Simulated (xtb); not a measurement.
Geometry relaxation, with input and output: SiPH6S (charge +1) (part 1 of 3)

System: SiPH6S, charge +1, SMILES [PH3+][SiH2]S.
Method: GFN1-xTB (xtb 6.7.1).

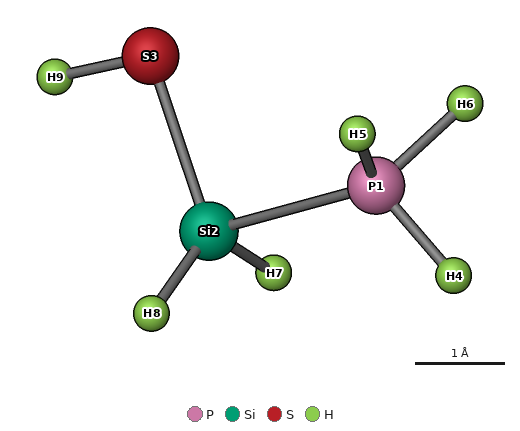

*The structure as given in the input (ball-and-stick view, seen at a tilt; atoms are numbered from 1 in the order of the input).*

Bond lengths as drawn: H–P 1.32 to 1.43 Å, H–S 1.31 Å, H–Si 1.45 to 1.47 Å, P–Si 2.41 Å and S–Si 2.10 Å.

Input file (struc.tmol):
```
$coord
     -1.236428906081      1.581738560834     -1.727077397079  p
      0.917651006118     -1.784695146619      0.451682338308  si
      1.694989847483      0.362884107712      3.686137573218  s
     -2.386969759799      0.998909229477     -3.977136499149  h
     -0.000151178090      3.711743362206     -2.175414920147  h
     -3.408858058951      2.793412054683     -0.650878369105  h
     -1.226640124756     -3.515457509641      0.723595030380  h
      2.873007319052     -2.224075367856     -1.424343271914  h
      2.998957565259     -1.362700405729      4.897281943751  h
$end
```

Run on 1 thread of Intel Xeon @ 2.50GHz (Skylake/Cascade Lake), 189 GiB of memory available, shared host.

Run as:
```bash
xtb struc.tmol --ohess crude --gfn1 -c 1 | tee run.log
```

The program's output:
```
* xtb version 6.7.1
   ID    Z sym.   atoms
    1   15 p      1
    2   14 si     2
    3   16 s      3
    4    1 h      4-9

           -------------------------------------------------
          |                Calculation Setup                |
           -------------------------------------------------

          program call               : xtb struc.tmol --ohess crude --gfn1 -c 1
          coordinate file            : struc.tmol
          omp threads                :                     1

########################################################################
[WARNING] Please study the warnings concerning your input carefully
-1- prog_main_parseArguments: The use of '--gfn1' is discouraged, please use '--gfn 1' next time
########################################################################

           -------------------------------------------------
          |                 G F N 1 - x T B                 |
           -------------------------------------------------

      * Hamiltonian:
        H0-scaling (s, p, d)           1.850000    2.250000    2.000000
        zeta-weighting                 0.000000
      * Dispersion:
        s8                             2.400000
        a1                             0.630000
        a2                             5.000000
        s9                             0.000000
      * Repulsion:
        kExp                           1.500000
        rExp                           1.000000
      * Coulomb:
        alpha                          2.000000
        third order                    atomic
        anisotropic                    false
      * Halogen bond correction:
        rad-scale                      1.300000
        damping                        0.440000

          ...................................................
          :                      SETUP                      :
          :.................................................:
          :  # basis functions                  42          :
          :  # atomic orbitals                  39          :
          :  # shells                           21          :
          :  # electrons                        20          :
          :  # halogen bonds                     0          :
          :  max. iterations                   250          :
          :  Hamiltonian                  GFN1-xTB          :
          :  restarted?                      false          :
          :  GBSA solvation                  false          :
          :  PC potential                    false          :
          :  electronic temp.          300.0000000     K    :
          :  accuracy                    1.0000000          :
          :  -> integral cutoff          0.2500000E+02      :
          :  -> integral neglect         0.1000000E-07      :
          :  -> SCF convergence          0.1000000E-05 Eh   :
          :  -> wf. convergence          0.2000000E-04 e    :
          :  Broyden damping             0.4000000          :
          :  net charge                          1          :
          :  unpaired electrons                  0          :
          ...................................................

 iter      E             dE          RMSdq      gap      omega  full diag
   1    -11.0879172 -0.110879E+02  0.450E+00    5.87       0.0  T
   2    -11.1114878 -0.235706E-01  0.247E+00    4.69       1.0  T
   3    -11.1083727  0.311512E-02  0.101E+00    5.47       1.0  T
   4    -11.1167197 -0.834707E-02  0.223E-01    5.02       1.0  T
   5    -11.1168703 -0.150592E-03  0.955E-02    5.05       1.0  T
   6    -11.1169176 -0.472438E-04  0.289E-02    5.06       1.2  T
   7    -11.1169174  0.223592E-06  0.295E-02    5.05       1.1  T
   8    -11.1169257 -0.836384E-05  0.167E-02    5.05       2.0  T
   9    -11.1169296 -0.386697E-05  0.688E-04    5.06      48.4  T
  10    -11.1169296 -0.616656E-08  0.126E-04    5.06     265.5  T
  11    -11.1169296 -0.145064E-09  0.182E-05    5.06    1827.6  T

   *** convergence criteria satisfied after 11 iterations ***

         #    Occupation            Energy/Eh            Energy/eV
      -------------------------------------------------------------
         1        2.0000           -1.0485132             -28.5315
       ...           ...                  ...                  ...
         4        2.0000           -0.7290310             -19.8379
         5        2.0000           -0.7147595             -19.4496
         6        2.0000           -0.7065998             -19.2276
         7        2.0000           -0.6636887             -18.0599
         8        2.0000           -0.6531071             -17.7719
         9        2.0000           -0.6374307             -17.3454
        10        2.0000           -0.6180150             -16.8170 (HOMO)
        11                         -0.4322390             -11.7618 (LUMO)
        12                         -0.4205368             -11.4434
        13                         -0.4049988             -11.0206
        14                         -0.3678737             -10.0104
        15                         -0.3401973              -9.2572
       ...                                ...                  ...
        39                          1.4400223              39.1850
      -------------------------------------------------------------
                  HL-Gap            0.1857760 Eh            5.0552 eV
             Fermi-level           -0.5251270 Eh          -14.2894 eV

 SCC (total)                   0 d,  0 h,  0 min,  0.028 sec
 SCC setup                      ...        0 min,  0.000 sec (  0.732%)
 Dispersion                     ...        0 min,  0.000 sec (  0.249%)
 classical contributions        ...        0 min,  0.000 sec (  0.122%)
 integral evaluation            ...        0 min,  0.007 sec ( 23.596%)
 iterations                     ...        0 min,  0.009 sec ( 31.569%)
 molecular gradient             ...        0 min,  0.012 sec ( 42.427%)
 printout                       ...        0 min,  0.000 sec (  1.165%)

         :::::::::::::::::::::::::::::::::::::::::::::::::::::
         ::                     SUMMARY                     ::
         :::::::::::::::::::::::::::::::::::::::::::::::::::::
         :: total energy             -11.039911423848 Eh    ::
         :: gradient norm              0.063082133802 Eh/a0 ::
         :: HOMO-LUMO gap              5.055222938717 eV    ::
         ::.................................................::
         :: SCC energy               -11.116929593771 Eh    ::
         :: -> electrostatic           0.097309879911 Eh    ::
         :: repulsion energy           0.080487439271 Eh    ::
         :: dispersion energy         -0.003469269348 Eh    ::
         :: halogen bond corr.         0.000000000000 Eh    ::
         :: add. restraining           0.000000000000 Eh    ::
         :: total charge               1.000000000000 e     ::
         :::::::::::::::::::::::::::::::::::::::::::::::::::::

      -----------------------------------------------------------
     |                   =====================                   |
     |                        A N C O P T                        |
     |                   =====================                   |
     |               Approximate Normal Coordinate               |
     |                Rational Function Optimizer                |
      -----------------------------------------------------------
      -----------------------------------------------------------
     |                   =====================                   |
     |                        A N C O P T                        |
     |                   =====================                   |
     |               Approximate Normal Coordinate               |
     |                Rational Function Optimizer                |
      -----------------------------------------------------------

          ...................................................
          :                      SETUP                      :
          :.................................................:
          :   optimization level             crude          :
          :   max. optcycles                   200          :
          :   ANC micro-cycles                  20          :
          :   degrees of freedom                21          :
          :.................................................:
          :   RF solver                   davidson          :
          :   write xtbopt.log                true          :
          :   linear?                        false          :
          :   energy convergence         0.5000000E-03 Eh   :
          :   grad. convergence          0.1000000E-01 Eh/α :
          :   maxmium RF displ.          1.0000000          :
          :   Hlow (freq-cutoff)         0.1000000E-01      :
          :   Hmax (freq-cutoff)         5.0000000          :
          :   S6 in model hess.         20.0000000          :
          ...................................................

generating ANC from exact Hessian ...
Using Lindh-Hessian (1995)
 Shifting diagonal of input Hessian by    1.0850996769956585E-002
 Lowest  eigenvalues of input Hessian
    0.010000    0.010275    0.000000    0.000000    0.000000    0.000000
    0.000000    0.000000    0.011452    0.012330    0.012715    0.013516
    0.013953    0.018041    0.021824    0.037934    0.041653    0.046978
 Highest eigenvalues
    0.463210    0.578227    0.646363    0.703443    0.897738    0.920028

........................................................................
.............................. CYCLE    1 ..............................
........................................................................

 iter      E             dE          RMSdq      gap      omega  full diag
   1    -11.1169296 -0.111169E+02  0.302E-06    5.06       0.0  T
   2    -11.1169296 -0.337508E-13  0.195E-06    5.06   17069.0  T
   3    -11.1169296 -0.621725E-13  0.351E-07    5.06   95083.0  T
     SCC iter.                  ...        0 min,  0.003 sec
     gradient                   ...        0 min,  0.012 sec
 * total energy  :   -11.0399114 Eh     change       -0.9716672E-12 Eh
   gradient norm :     0.0630820 Eh/α   predicted     0.0000000E+00 (-100.00%)
   displ. norm   :     0.4215081 α      lambda       -0.1509072E-01
   maximum displ.:     0.2345330 α      in ANC's #11, #12, #14, ...

........................................................................
.............................. CYCLE    2 ..............................
........................................................................

 iter      E             dE          RMSdq      gap      omega  full diag
   1    -11.1289524 -0.111290E+02  0.379E-01    5.11       0.0  T
   2    -11.1297190 -0.766614E-03  0.242E-01    4.91       1.0  T
   3    -11.1304088 -0.689816E-03  0.118E-01    4.97       1.0  T
   4    -11.1304462 -0.373563E-04  0.372E-02    4.93       1.0  T
   5    -11.1304553 -0.911496E-05  0.736E-03    4.94       4.5  T
   6    -11.1304555 -0.244295E-06  0.276E-03    4.93      12.1  T
   7    -11.1304555 -0.217474E-07  0.102E-03    4.94      32.6  T
   8    -11.1304555 -0.236096E-08  0.461E-05    4.93     723.7  T
   9    -11.1304555 -0.133689E-10  0.152E-05    4.93    2186.2  T
     SCC iter.                  ...        0 min,  0.006 sec
     gradient                   ...        0 min,  0.013 sec
 * total energy  :   -11.0460609 Eh     change       -0.6149510E-02 Eh
   gradient norm :     0.0283653 Eh/α   predicted    -0.8885937E-02 (  44.50%)
   displ. norm   :     0.2425300 α      lambda       -0.3758218E-02
   maximum displ.:     0.1307940 α      in ANC's #6, #10, #13, ...

........................................................................
.............................. CYCLE    3 ..............................
........................................................................

 iter      E             dE          RMSdq      gap      omega  full diag
   1    -11.1315698 -0.111316E+02  0.163E-01    5.13       0.0  T
   2    -11.1318109 -0.241071E-03  0.760E-02    5.32       1.0  T
   3    -11.1318815 -0.706373E-04  0.425E-02    5.27       1.0  T
   4    -11.1318876 -0.612774E-05  0.185E-02    5.29       1.8  T
   5    -11.1318872  0.423456E-06  0.106E-02    5.29       3.1  T
   6    -11.1318883 -0.105403E-05  0.289E-03    5.29      11.5  T
   7    -11.1318883 -0.473317E-07  0.291E-04    5.29     114.6  T
   8    -11.1318883 -0.910383E-10  0.210E-05    5.29    1587.6  T
   9    -11.1318883 -0.225420E-11  0.737E-06    5.29    4520.3  T
     SCC iter.                  ...        0 min,  0.006 sec
     gradient                   ...        0 min,  0.012 sec
 * total energy  :   -11.0471756 Eh     change       -0.1114634E-02 Eh
   gradient norm :     0.0133783 Eh/α   predicted    -0.1989639E-02 (  78.50%)
   displ. norm   :     0.1108336 α      lambda       -0.9089391E-03
   maximum displ.:     0.0612842 α      in ANC's #7, #6, #13, ...

........................................................................
.............................. CYCLE    4 ..............................
........................................................................

 iter      E             dE          RMSdq      gap      omega  full diag
   1    -11.1295642 -0.111296E+02  0.979E-02    5.21       0.0  T
   2    -11.1296575 -0.932183E-04  0.534E-02    5.11       1.0  T
   3    -11.1296943 -0.368079E-04  0.129E-02    5.14       2.6  T
   4    -11.1296946 -0.351605E-06  0.685E-03    5.13       4.9  T
   5    -11.1296949 -0.287997E-06  0.255E-03    5.13      13.1  T
   6    -11.1296949 -0.118636E-07  0.111E-03    5.13      30.0  T
   7    -11.1296949 -0.541745E-08  0.301E-05    5.13    1106.4  T
   8    -11.1296949 -0.324540E-11  0.873E-06    5.13    3819.6  T
     SCC iter.                  ...        0 min,  0.005 sec
     gradient                   ...        0 min,  0.012 sec
 * total energy  :   -11.0474629 Eh     change       -0.2872971E-03 Eh
   gradient norm :     0.0091564 Eh/α   predicted    -0.4600520E-03 (  60.13%)
   displ. norm   :     0.0570247 α      lambda       -0.2289020E-03
   maximum displ.:     0.0324595 α      in ANC's #8, #9, #1, ...

   *** GEOMETRY OPTIMIZATION CONVERGED AFTER 4 ITERATIONS ***

------------------------------------------------------------------------
 total energy gain   :        -0.0075514 Eh       -4.7386 kcal/mol
 total RMSD          :         0.1381880 a0        0.0731 Å
 total power (kW/mol):        -4.9565764 (step) -199.6441 (real)
------------------------------------------------------------------------

 ANCopt (total)                0 d,  0 h,  0 min,  0.099 sec
 optimizer setup                ...        0 min,  0.000 sec (  0.163%)
 model hessian                  ...        0 min,  0.001 sec (  0.794%)
 ANC generation                 ...        0 min,  0.000 sec (  0.370%)
 coordinate transformation      ...        0 min,  0.000 sec (  0.078%)
 single point calculation       ...        0 min,  0.096 sec ( 97.149%)
 optimization log               ...        0 min,  0.000 sec (  0.444%)
 hessian update                 ...        0 min,  0.000 sec (  0.052%)
 rational function              ...        0 min,  0.001 sec (  0.564%)

================
 final structure:
================
$coord
       -1.31794091882688        1.60097088960200       -1.68867349214105      p
        0.79344973055564       -1.60654308078251        0.46953504697896      si
        1.80200645284783        0.32869433970708        3.70224877552254      s
       -2.32944196822920        1.03807113029878       -4.00507559620079      h
       -0.00068585974556        3.73395536199696       -2.34493618698485      h
       -3.39332404604664        2.72208135434921       -0.61900546730741      h
       -1.12314844995380       -3.56788103038600        0.62357421447066      h
        2.75736431656633       -2.28084678287921       -1.32912173431909      h
        3.03727845306735       -1.40674329683939        4.99530086824402      h
$eht charge=1 unpaired=0
$end

 Bond Distances (Angstroems)
 ---------------------------
P1-Si2=2.3310        P1-H4=1.3703         P1-H5=1.3713         P1-H6=1.3706         Si2-P1=2.3310        Si2-S3=2.0640
Si2-H7=1.4534        Si2-H8=1.4537        S3-Si2=2.0640        S3-H9=1.3187         H4-P1=1.3703         H5-P1=1.3713
H6-P1=1.3706         H7-Si2=1.4534        H8-Si2=1.4537        H9-S3=1.3187
 Si H  Rav=1.4536 sigma=0.0001  Rmin=1.4534  Rmax=1.4537     2
 P  H  Rav=1.3707 sigma=0.0004  Rmin=1.3703  Rmax=1.3713     3
 P  Si Rav=2.3310 sigma=0.0000  Rmin=2.3310  Rmax=2.3310     1
 S  H  Rav=1.3187 sigma=0.0000  Rmin=1.3187  Rmax=1.3187     1
 S  Si Rav=2.0640 sigma=0.0000  Rmin=2.0640  Rmax=2.0640     1

 selected bond angles (degree)
 --------------------
H4-P1-Si2=117.85               H5-P1-Si2=118.67               H5-P1-H4= 98.68                H6-P1-Si2=119.80
H6-P1-H4= 98.66                H6-P1-H5= 98.95                S3-Si2-P1= 99.71               H7-Si2-P1=102.30
H7-Si2-S3=119.23               H8-Si2-P1=101.57               H8-Si2-S3=118.66               H8-Si2-H7=111.12
H9-S3-Si2=102.28

 selected dihedral angles (degree)
```

Run time: the xtb run behind this (9 atoms in its input) took 1.5 s of wall time on one thread of Intel Xeon at 2.5 GHz (Skylake/Cascade Lake). The machine was shared with other jobs, which can slow a run.
